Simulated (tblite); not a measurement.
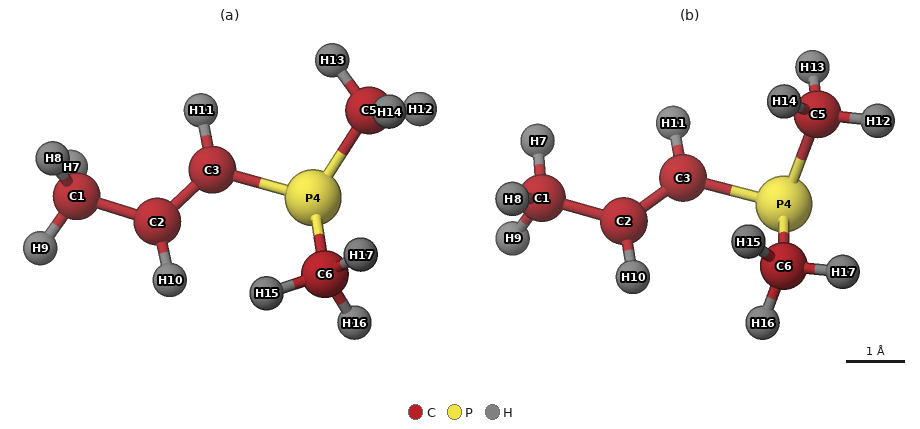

The structure of C₅H₁₁P before (left) and after (right) a relaxation, at one scale.

Style: ball-and-stick. Shown at a tilt.

These are results of tblite 0.8.0, GFN2-xTB geometry optimisation, gas phase, not measurements. 

Q: Describe what moved and what it gained.

A: The energy falls by 103.7 kJ/mol in 124 geometry steps. The atom that moves furthest after the best rigid fit is H14 (1.15 Å). Largest moves by element: H 1.15 Å, P 0.47 Å, C 0.31 Å. Some distances before and after: C1–H7 1.119 → 1.087 Å, C3–P4 1.849 → 1.818 Å, P4–C6 1.831 → 1.853 Å, C1–H9 1.108 → 1.090 Å. Bond angles that change, for instance: C5–P4–C6 114.4° → 97.8°, C3–P4–C6 114.2° → 100.6°, C3–P4–C5 108.5° → 96.7°. Groups turn about C1–C2 by about 50°, P4–C5 by about 45°.
